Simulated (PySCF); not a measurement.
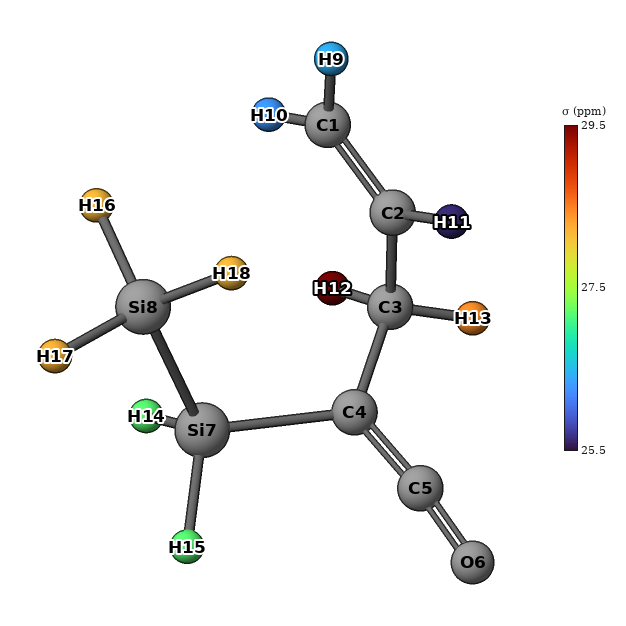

Atoms are coloured by their isotropic NMR shieldings (H only, the others grey). The geometry was computed by an optimisation with GFN2-xTB. No frequency run is at hand to confirm it as a minimum. Level of theory: GIAO PBE0/pcSseg-1 NMR shielding, non-relativistic, gas phase (PySCF 2.14.0).

Q: Which H atom is the most shielded (lowest chemical shift)?

A: H12 (29.50 ppm).

Q: Which H atom is the least shielded (highest chemical shift)?

A: H11 (25.66 ppm).

Q: How wide is the range of H shifts?

A: 3.84 ppm.

List the isotropic NMR shieldings of the H atoms.

```csv
atom,σ (ppm)
H9,26.43
H10,26.29
H11,25.66
H12,29.50
H13,28.42
H14,27.18
H15,27.18
H16,28.16
H17,28.22
H18,28.17
```

The geometry is semi-empirical. Around Si such bond lengths and angles can be off by a tenth of an ångström or more and by several degrees, and values that hang on the shape move with them.

Run time: the PBE0/pcSseg-1 NMR shielding run behind this (18 atoms in its input) needed 64 s of wall time on one thread of Arm Neoverse N1, with a peak memory of 0.9 GiB. The host was shared, so the time is rough.
